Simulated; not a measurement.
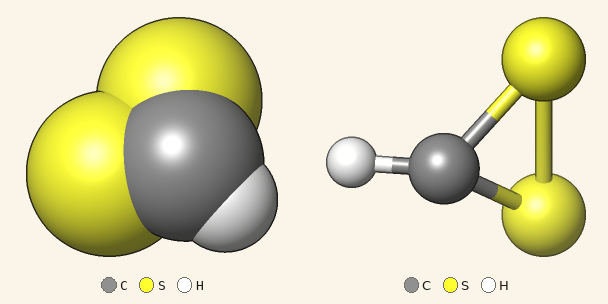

Both panels show the same species.

State: neutral, doublet. The computed structure is the end point of a PBE0-D4/def2-TZVP optimisation. No frequency run is at hand to confirm it as a minimum.

> Which formula does it have?

CHS2, 4 atoms: 1 carbon, 1 hydrogen and 2 sulfur.

> How many sets of symmetry-equivalent atoms are there?

3: 1 C, 2 S, 1 H.

> Which point group does it belong to?

Cs.

Time and hardware: the PBE0-D4/def2-TZVP relaxation behind this (4 atoms in its input) needed 16 s of wall time on 2 threads of Arm Neoverse V1. The host was shared with other jobs. The program was a development build.
